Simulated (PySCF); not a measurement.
# H8N2SSi2: core binding energies at several levels of theory, part 3 of 4

PySCF 2.14.0. Atoms count from 0. The steps go on from the part before.

## Step 7: Core holes by ΔSCF: HF, X2C

Job settings and geometry (Å):

```
{"job": {"kind": "xps", "xc": "HF"}, "charge": 0, "multiplicity": 1}
N     -1.534708     1.268366     0.727410
Si    -0.586080    -0.130058     0.378672
N     -1.439828    -1.063568    -0.799016
Si     1.537136     0.598217    -0.323148
S      2.724102    -1.194042    -0.576235
H     -2.507482     1.164103     0.997016
H     -1.117036     2.090324     1.146971
H     -0.335202    -1.108224     1.495851
H     -1.615928    -0.664762    -1.715210
H     -1.232016    -2.053423    -0.871592
H      1.501835     1.199716    -1.692387
H      2.211930     1.587168     0.581939
H      2.398097    -1.710705     0.630058
```

Method: delta-SCF UKS HF, pcX-2 on the ionised atom, pcseg-1 elsewhere, spin-free X2C.

The log of the run:

```text
ground state, core basis on atom 0 (N), 153 functions
  cycle   1  E = -1091.02806291  |g| = 4.26e-01
  cycle   2  E = -1091.09034148  |g| = 1.51e-01
  cycle   3  E = -1091.09759713  |g| = 5.57e-02
  cycle   4  E = -1091.09870141  |g| = 1.21e-02
  cycle   5  E = -1091.09876100  |g| = 2.87e-03
  cycle   6  E = -1091.09876659  |g| = 7.49e-04
  cycle   7  E = -1091.09876703  |g| = 2.01e-04
  E(ground) = -1091.09876703 Eh
hole in N 1s of atom 0
  cycle   1  E = -1075.54630815  |g| = 1.84e+00
  cycle   2  E = -1075.97806942  |g| = 9.92e-01
  cycle   3  E = -1076.23587059  |g| = 1.03e-01
  cycle   4  E = -1076.23961296  |g| = 2.11e-02
  cycle   5  E = -1076.24009627  |g| = 1.23e-02
  cycle   6  E = -1076.24028867  |g| = 5.74e-03
  cycle   7  E = -1076.24033775  |g| = 1.72e-03
  cycle   8  E = -1076.24034261  |g| = 4.68e-04
  E(ion) = -1076.24034261 Eh   <S^2> = 0.7752   hole on atom = 1.000   binding energy = 404.318 eV
ground state, core basis on atom 1 (Si), 164 functions
  cycle   1  E = -1091.16227501  |g| = 7.66e-02
  cycle   2  E = -1091.16259900  |g| = 1.13e-02
  cycle   3  E = -1091.16262063  |g| = 5.08e-03
  cycle   4  E = -1091.16262633  |g| = 9.55e-04
  cycle   5  E = -1091.16262673  |g| = 2.84e-04
  E(ground) = -1091.16262673 Eh
hole in Si 1s of atom 1
  cycle   1  E = -1022.20641823  |g| = 4.32e+00
  cycle   2  E = -1023.13398148  |g| = 1.03e+00
  cycle   3  E = -1023.25359285  |g| = 1.20e-01
  cycle   4  E = -1023.25893183  |g| = 3.54e-02
  cycle   5  E = -1023.25956802  |g| = 7.99e-03
  cycle   6  E = -1023.25962649  |g| = 3.22e-03
  cycle   7  E = -1023.25964318  |g| = 1.38e-03
  cycle   8  E = -1023.25964778  |g| = 5.73e-04
  cycle   9  E = -1023.25964864  |g| = 2.51e-04
  E(ion) = -1023.25964864 Eh   <S^2> = 0.7542   hole on atom = 1.000   binding energy = 1847.734 eV
hole in Si 2p of atom 1
  cycle   1  E = -1086.92162164  |g| = 1.21e+00
  cycle   2  E = -1087.19958139  |g| = 4.34e-01
  cycle   3  E = -1087.24528965  |g| = 4.70e-02
  cycle   4  E = -1087.24647843  |g| = 1.87e-02
  cycle   5  E = -1087.24674627  |g| = 7.02e-03
  cycle   6  E = -1087.24681505  |g| = 3.45e-03
  cycle   7  E = -1087.24684137  |g| = 1.44e-03
  cycle   8  E = -1087.24684702  |g| = 5.01e-04
  cycle   9  E = -1087.24684762  |g| = 2.00e-04
  E(ion) = -1087.24684762 Eh   <S^2> = 0.7605   hole on atom = 1.002   binding energy = 106.554 eV
  2p3/2 = 106.351 eV   2p1/2 = 106.946 eV
ground state, core basis on atom 3 (Si), 164 functions
  cycle   1  E = -1091.15212437  |g| = 7.28e-02
  cycle   2  E = -1091.15232703  |g| = 6.75e-03
  cycle   3  E = -1091.15233779  |g| = 2.11e-03
  cycle   4  E = -1091.15233925  |g| = 7.74e-04
  cycle   5  E = -1091.15233953  |g| = 2.17e-04
  E(ground) = -1091.15233953 Eh
hole in Si 1s of atom 3
  cycle   1  E = -1022.19892343  |g| = 4.32e+00
  cycle   2  E = -1023.13079705  |g| = 1.05e+00
  cycle   3  E = -1023.26030809  |g| = 1.20e-01
  cycle   4  E = -1023.26633543  |g| = 3.27e-02
  cycle   5  E = -1023.26697278  |g| = 7.16e-03
  cycle   6  E = -1023.26703476  |g| = 3.68e-03
  cycle   7  E = -1023.26705681  |g| = 1.93e-03
  cycle   8  E = -1023.26706886  |g| = 9.88e-04
  cycle   9  E = -1023.26707275  |g| = 4.68e-04
  E(ion) = -1023.26707275 Eh   <S^2> = 0.7556   hole on atom = 1.000   binding energy = 1847.252 eV
hole in Si 2p of atom 3
  cycle   1  E = -1086.91096480  |g| = 1.21e+00
  cycle   2  E = -1087.19512482  |g| = 4.39e-01
  cycle   3  E = -1087.24416734  |g| = 4.53e-02
  cycle   4  E = -1087.24553082  |g| = 1.86e-02
  cycle   5  E = -1087.24585480  |g| = 7.80e-03
  cycle   6  E = -1087.24597765  |g| = 4.94e-03
  cycle   7  E = -1087.24604932  |g| = 2.66e-03
  cycle   8  E = -1087.24608046  |g| = 1.04e-03
  cycle   9  E = -1087.24608476  |g| = 3.98e-04
  E(ion) = -1087.24608476 Eh   <S^2> = 0.7683   hole on atom = 1.002   binding energy = 106.295 eV
  2p3/2 = 106.082 eV   2p1/2 = 106.676 eV
ground state, core basis on atom 4 (S), 164 functions
  cycle   1  E = -1091.21980243  |g| = 9.86e-02
  cycle   2  E = -1091.21999465  |g| = 8.27e-03
  cycle   3  E = -1091.22000486  |g| = 2.07e-03
  cycle   4  E = -1091.22000622  |g| = 6.62e-04
  cycle   5  E = -1091.22000654  |g| = 1.84e-04
  E(ground) = -1091.22000654 Eh
hole in S 1s of atom 4
  cycle   1  E = -998.98581166  |g| = 5.05e+00
  cycle   2  E = -1000.03124665  |g| = 1.13e+00
  cycle   3  E = -1000.16090468  |g| = 1.14e-01
  cycle   4  E = -1000.16413724  |g| = 1.80e-02
  cycle   5  E = -1000.16428291  |g| = 4.43e-03
  cycle   6  E = -1000.16430568  |g| = 2.21e-03
  cycle   7  E = -1000.16431288  |g| = 1.21e-03
  cycle   8  E = -1000.16431607  |g| = 5.91e-04
  cycle   9  E = -1000.16431698  |g| = 2.56e-04
  E(ion) = -1000.16431698 Eh   <S^2> = 0.7538   hole on atom = 1.000   binding energy = 2477.752 eV
hole in S 2p of atom 4
  cycle   1  E = -1084.59120419  |g| = 1.49e+00
  cycle   2  E = -1084.96056466  |g| = 5.27e-01
  cycle   3  E = -1085.01245590  |g| = 2.86e-02
  cycle   4  E = -1085.01314327  |g| = 1.26e-02
  cycle   5  E = -1085.01333962  |g| = 7.46e-03
  cycle   6  E = -1085.01345632  |g| = 4.07e-03
  cycle   7  E = -1085.01349910  |g| = 1.85e-03
  cycle   8  E = -1085.01350772  |g| = 6.48e-04
  cycle   9  E = -1085.01350865  |g| = 1.99e-04
  E(ion) = -1085.01350865 Eh   <S^2> = 0.7661   hole on atom = 1.001   binding energy = 168.887 eV
  2p3/2 = 168.473 eV   2p1/2 = 169.657 eV
```

Wall time 31 s (1 thread of Arm Neoverse V2, shared host); peak memory 0.62 GiB.

The holes in one table. −ε is the ground-state orbital energy:

| hole | stands for | environment | ΔSCF (eV; 2p as the shell's mean) | −ε (eV) | ⟨S²⟩ |
| --- | --- | --- | --- | --- | --- |
| N1s on N0 | N0, N2 | nitrogen bonded to Si, 2 H | 404.32 | 423.2 | 0.775 |
| Si1s on Si1 | Si1 | silicon bonded to 2 N, Si, H | 1847.73 | 1876.4 | 0.754 |
| Si2p on Si1 | Si1 | silicon bonded to 2 N, Si, H | 106.55 | 115.4 | 0.760 |
| Si1s on Si3 | Si3 | silicon bonded to S, Si, 2 H | 1847.25 | 1876.3 | 0.756 |
| Si2p on Si3 | Si3 | silicon bonded to S, Si, 2 H | 106.28 | 115.4 | 0.768 |
| S1s on S4 | S4 | sulfur bonded to Si, H | 2477.75 | 2509.8 | 0.754 |
| S2p on S4 | S4 | sulfur bonded to Si, H | 168.87 | 180.4 | 0.766 |

Each hole run stands for the others of its class of like atoms.

With the spin-orbit splitting: Si1 2p3/2 106.35, 2p1/2 106.95 eV; Si3 2p3/2 106.08, 2p1/2 106.68 eV; S4 2p3/2 168.47, 2p1/2 169.66 eV. The table gives each 2p level as the mean over the whole 2p shell (two parts 2p3/2, one part 2p1/2), which differs a little from the single hole in the log.

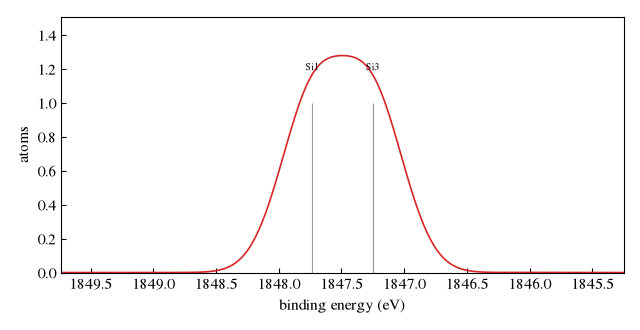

The Si1s photoelectron lines, weighted by the number of atoms. Lines are broadened to a width of 0.60 eV (Gaussian).

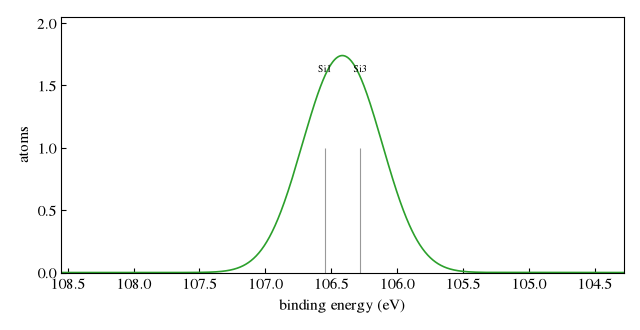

The Si2p photoelectron lines, weighted by the number of atoms. Lines are broadened to a width of 0.60 eV (Gaussian).

## Step 8: Core-electron binding energies: SCAN, X2C

Settings changed since step 7:

```diff
@@ -1,2 +1,2 @@
-{"job": {"kind": "xps", "xc": "HF"}, "charge": 0, "multiplicity": 1}
+{"job": {"kind": "xps", "basis": "pcX-1"}, "charge": 0, "multiplicity": 1}
 N     -1.534708     1.268366     0.727410
```

Method: delta-SCF UKS SCAN, pcX-1 on the ionised atom, pcseg-1 elsewhere, spin-free X2C.

The log of the run:

```text
ground state, core basis on atom 0 (N), 132 functions
  cycle   1  E = -1093.50703540  |g| = 6.54e-01
  cycle   2  E = -1093.31582334  |g| = 1.09e+00
  cycle   3  E = -1093.60214068  |g| = 8.22e-02
  cycle   4  E = -1093.60412169  |g| = 3.23e-02
  cycle   5  E = -1093.60441642  |g| = 1.07e-02
  cycle   6  E = -1093.60444275  |g| = 4.34e-03
  cycle   7  E = -1093.60444990  |g| = 1.58e-03
  cycle   8  E = -1093.60445038  |g| = 4.94e-04
  E(ground) = -1093.68795205 Eh
hole in N 1s of atom 0
  cycle   1  E = -1078.03636774  |g| = 1.85e+00
  cycle   2  E = -1075.45559318  |g| = 2.43e+00
  cycle   3  E = -1078.34037992  |g| = 7.44e-01
  cycle   4  E = -1078.66813074  |g| = 3.11e-01
  cycle   5  E = -1078.72216535  |g| = 1.35e-01
  cycle   6  E = -1078.73276349  |g| = 4.05e-02
  cycle   7  E = -1078.73374731  |g| = 1.38e-02
  cycle   8  E = -1078.73383503  |g| = 5.62e-03
  cycle   9  E = -1078.73385283  |g| = 1.24e-03
  cycle  10  E = -1078.73385414  |g| = 5.07e-04
  cycle  11  E = -1078.73385425  |g| = 2.05e-04
  E(ion) = -1078.81714270 Eh   <S^2> = 0.7643   hole on atom = 1.000   binding energy = 404.655 eV
ground state, core basis on atom 1 (Si), 144 functions
  cycle   1  E = -1093.70192499  |g| = 1.87e-01
  cycle   2  E = -1093.70129252  |g| = 7.49e-02
  cycle   3  E = -1093.70098812  |g| = 7.93e-02
  cycle   4  E = -1093.70244686  |g| = 7.22e-03
  cycle   5  E = -1093.70245175  |g| = 1.47e-03
  cycle   6  E = -1093.70245509  |g| = 2.46e-04
  E(ground) = -1093.74583621 Eh
hole in Si 1s of atom 1
  cycle   1  E = -1024.76323989  |g| = 4.35e+00
  cycle   2  E = -1024.21799416  |g| = 2.34e+00
  cycle   3  E = -1024.83306329  |g| = 1.14e+00
  cycle   4  E = -1025.76400674  |g| = 2.96e-01
  cycle   5  E = -1025.80462331  |g| = 1.69e-01
  cycle   6  E = -1025.82162598  |g| = 5.44e-02
  cycle   7  E = -1025.82291202  |g| = 2.56e-02
  cycle   8  E = -1025.82324940  |g| = 3.99e-03
  cycle   9  E = -1025.82325779  |g| = 1.19e-03
  cycle  10  E = -1025.82325877  |g| = 3.52e-04
  E(ion) = -1025.87553711 Eh   <S^2> = 0.7521   hole on atom = 1.000   binding energy = 1846.845 eV
hole in Si 2p of atom 1
  cycle   1  E = -1089.42297140  |g| = 1.23e+00
  cycle   2  E = -1089.05412487  |g| = 1.26e+00
  cycle   3  E = -1089.65245150  |g| = 3.77e-01
  cycle   4  E = -1089.74190437  |g| = 1.23e-01
  cycle   5  E = -1089.74883197  |g| = 6.26e-02
  cycle   6  E = -1089.75110699  |g| = 1.51e-02
  cycle   7  E = -1089.75120277  |g| = 6.16e-03
  cycle   8  E = -1089.75122219  |g| = 1.55e-03
  cycle   9  E = -1089.75122104  |g| = 5.88e-04
  cycle  10  E = -1089.75122271  |g| = 2.54e-04
  E(ion) = -1089.80676794 Eh   <S^2> = 0.7521   hole on atom = 1.003   binding energy = 107.188 eV
  2p3/2 = 106.994 eV   2p1/2 = 107.615 eV
ground state, core basis on atom 3 (Si), 144 functions
  cycle   1  E = -1093.69987540  |g| = 1.82e-01
  cycle   2  E = -1093.69988244  |g| = 4.14e-02
  cycle   3  E = -1093.69985725  |g| = 3.91e-02
  cycle   4  E = -1093.70027129  |g| = 8.76e-03
  cycle   5  E = -1093.70028619  |g| = 2.45e-03
  cycle   6  E = -1093.70028989  |g| = 2.49e-04
  E(ground) = -1093.74337938 Eh
hole in Si 1s of atom 3
  cycle   1  E = -1024.76693421  |g| = 4.35e+00
  cycle   2  E = -1023.80371866  |g| = 2.48e+00
  cycle   3  E = -1024.49409280  |g| = 1.42e+00
  cycle   4  E = -1025.79178794  |g| = 3.12e-01
  cycle   5  E = -1025.82488678  |g| = 1.63e-01
  cycle   6  E = -1025.83815581  |g| = 4.50e-02
  cycle   7  E = -1025.83911667  |g| = 1.98e-02
  cycle   8  E = -1025.83931567  |g| = 6.62e-03
  cycle   9  E = -1025.83933884  |g| = 1.57e-03
  cycle  10  E = -1025.83934022  |g| = 8.59e-04
  cycle  11  E = -1025.83934203  |g| = 4.74e-04
  E(ion) = -1025.89201623 Eh   <S^2> = 0.7527   hole on atom = 1.000   binding energy = 1846.330 eV
hole in Si 2p of atom 3
  cycle   1  E = -1089.42200422  |g| = 1.23e+00
  cycle   2  E = -1088.90674102  |g| = 1.35e+00
  cycle   3  E = -1089.60110198  |g| = 4.97e-01
  cycle   4  E = -1089.74845994  |g| = 1.39e-01
  cycle   5  E = -1089.75526127  |g| = 6.74e-02
  cycle   6  E = -1089.75781747  |g| = 1.85e-02
  cycle   7  E = -1089.75801000  |g| = 4.78e-03
  cycle   8  E = -1089.75802351  |g| = 1.94e-03
  cycle   9  E = -1089.75802419  |g| = 5.91e-04
  cycle  10  E = -1089.75802492  |g| = 3.19e-04
  E(ion) = -1089.81328475 Eh   <S^2> = 0.7527   hole on atom = 1.002   binding energy = 106.943 eV
  2p3/2 = 106.690 eV   2p1/2 = 107.312 eV
ground state, core basis on atom 4 (S), 144 functions
  cycle   1  E = -1093.74903400  |g| = 2.63e-01
  cycle   2  E = -1093.74865461  |g| = 5.62e-02
  cycle   3  E = -1093.74796694  |g| = 7.38e-02
  cycle   4  E = -1093.74979521  |g| = 6.24e-03
  cycle   5  E = -1093.74979842  |g| = 4.10e-03
  cycle   6  E = -1093.74980352  |g| = 3.92e-04
  E(ground) = -1093.81987863 Eh
hole in S 1s of atom 4
  cycle   1  E = -1001.52040061  |g| = 5.08e+00
  cycle   2  E = -999.67883324  |g| = 2.54e+00
  cycle   3  E = -985.23752420  |g| = 3.61e+00
  cycle   4  E = -1002.55619037  |g| = 5.69e-01
  cycle   5  E = -1002.69135535  |g| = 2.53e-01
  cycle   6  E = -1002.72664023  |g| = 1.28e-01
  cycle   7  E = -1002.73397591  |g| = 3.64e-02
  cycle   8  E = -1002.73460261  |g| = 1.75e-02
  cycle   9  E = -1002.73477066  |g| = 5.31e-03
  cycle  10  E = -1002.73478329  |g| = 1.81e-03
  cycle  11  E = -1002.73478344  |g| = 2.75e-04
  E(ion) = -1002.79726337 Eh   <S^2> = 0.7513   hole on atom = 1.000   binding energy = 2476.852 eV
hole in S 2p of atom 4
  cycle   1  E = -1087.07737413  |g| = 1.51e+00
  cycle   2  E = -1085.08615827  |g| = 1.75e+00
  cycle   3  E = -1086.83805056  |g| = 1.08e+00
  cycle   4  E = -1087.45802093  |g| = 2.60e-01
  cycle   5  E = -1087.51163761  |g| = 1.11e-01
  cycle   6  E = -1087.51602619  |g| = 5.22e-02
  cycle   7  E = -1087.51718612  |g| = 2.02e-02
  cycle   8  E = -1087.51738971  |g| = 4.12e-03
  cycle   9  E = -1087.51739707  |g| = 1.08e-03
  cycle  10  E = -1087.51739731  |g| = 3.84e-04
  E(ion) = -1087.59466181 Eh   <S^2> = 0.7528   hole on atom = 1.001   binding energy = 169.397 eV
  2p3/2 = 169.168 eV   2p1/2 = 170.411 eV
```

Run time: 30 s. Hardware: 1 thread of Arm Neoverse V2, shared host; peak memory 0.52 GiB.

The holes in one table. −ε is the ground-state orbital energy:

| hole | stands for | environment | ΔSCF (eV; 2p as the shell's mean) | −ε (eV) | ⟨S²⟩ |
| --- | --- | --- | --- | --- | --- |
| N1s on N0 | N0, N2 | nitrogen bonded to Si, 2 H | 404.66 | 385.5 | 0.764 |
| Si1s on Si1 | Si1 | silicon bonded to 2 N, Si, H | 1846.84 | 1793.7 | 0.752 |
| Si2p on Si1 | Si1 | silicon bonded to 2 N, Si, H | 107.20 | 96.5 | 0.752 |
| Si1s on Si3 | Si3 | silicon bonded to S, Si, 2 H | 1846.33 | 1793.6 | 0.753 |
| Si2p on Si3 | Si3 | silicon bonded to S, Si, 2 H | 106.90 | 96.4 | 0.753 |
| S1s on S4 | S4 | sulfur bonded to Si, H | 2476.85 | 2414.7 | 0.751 |
| S2p on S4 | S4 | sulfur bonded to Si, H | 169.58 | 157.9 | 0.753 |

Each hole run stands for the others of its class of like atoms.

With the spin-orbit splitting: Si1 2p3/2 106.99, 2p1/2 107.62 eV; Si3 2p3/2 106.69, 2p1/2 107.31 eV; S4 2p3/2 169.17, 2p1/2 170.41 eV. The table gives each 2p level as the mean over the whole 2p shell (two parts 2p3/2, one part 2p1/2), which differs a little from the single hole in the log.

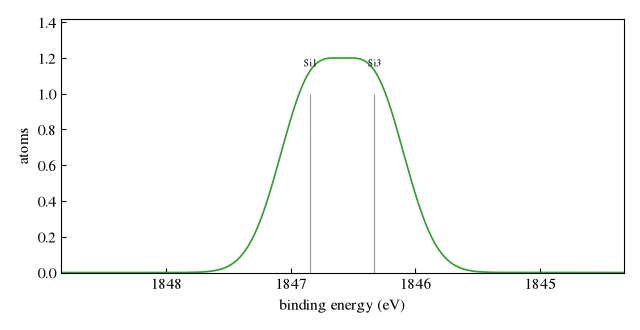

The Si1s photoelectron lines, weighted by the number of atoms. Lines are broadened to a width of 0.60 eV (Gaussian).

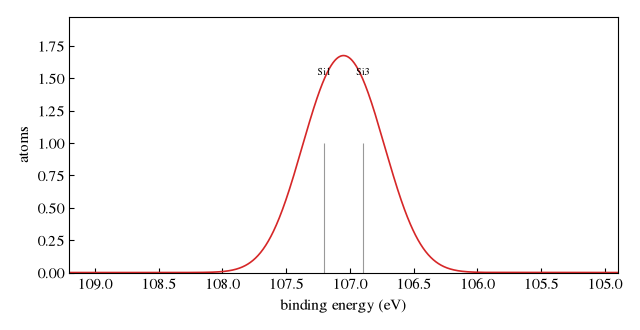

The Si2p photoelectron lines, weighted by the number of atoms. Lines are broadened to a width of 0.60 eV (Gaussian).

[end of part 3 of 4]
